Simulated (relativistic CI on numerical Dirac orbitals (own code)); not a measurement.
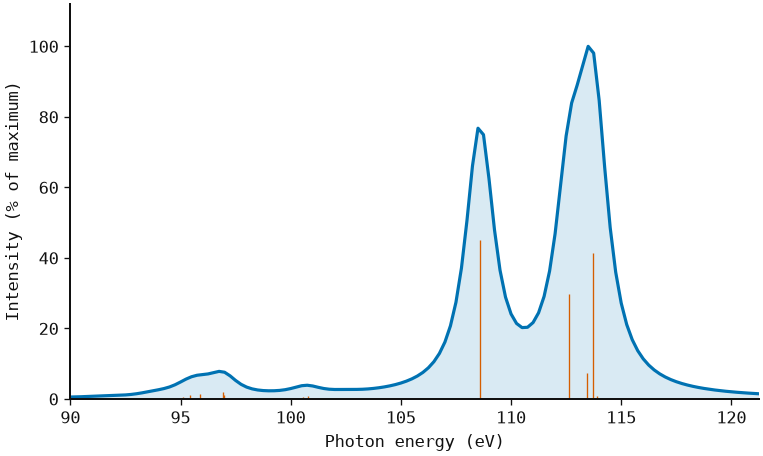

Computed core-level spectrum (absorption) of an ion of charge +4 in no crystal field (free ion). Sticks are the strongest transitions, on a scale of their own. Multiplet model: relativistic Dirac–Coulomb–Breit theory, one configuration a step, Slater integrals scaled by 0.8, 300 K, Voigt broadening (Lorentzian 1.5 eV, Gaussian 0.3 eV full widths), computed with a radial Dirac CI code.

Q: Identify the element and the shell or line.

A: O₄,₅ X-ray absorption of Pa⁴⁺, initial configuration [Rn] 5f. The main maxima lie at 96.8 eV (8), 108.6 eV (77) and 113.6 eV (100), heights in % of the largest; the centroid is at 110.6 eV. The ground state has S = 0.50.

Limits of the model: free-ion energies, so absolute edge positions are off by a few eV from solids; core and valence shell share one n, so the strongest features autoionise and are far broader and can lie several eV off in experiment.
